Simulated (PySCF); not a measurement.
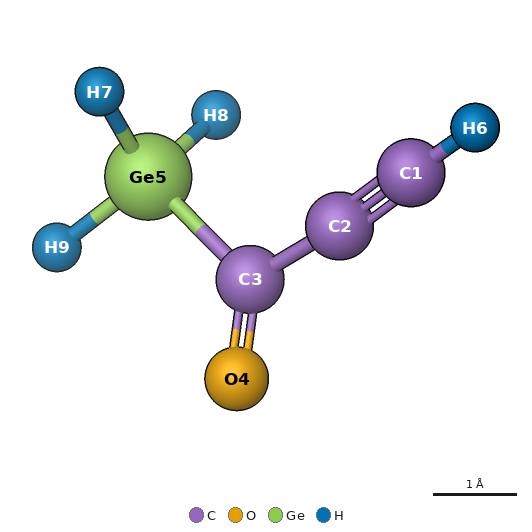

The atoms are numbered. Computed geometry: PBE0-D3(BJ)/def2-SVP optimisation. No frequency run is at hand to confirm it as a minimum.

List the bonds and their lengths.

| bond | length (Å) |
| --- | --- |
| C1–C2 | 1.214 |
| C1–H6 | 1.076 |
| C2–C3 | 1.452 |
| C3–O4 | 1.208 |
| C3–Ge5 | 2.009 |
| Ge5–H7 | 1.538 |
| Ge5–H8 | 1.539 |
| Ge5–H9 | 1.534 |

The PBE0-D3(BJ)/def2-SVP geometry optimisation behind this (9 atoms in its input) took 28 s of wall time on one thread of Arm Neoverse V1, with a peak memory of 0.44 GiB. The host was shared, so the time is rough.
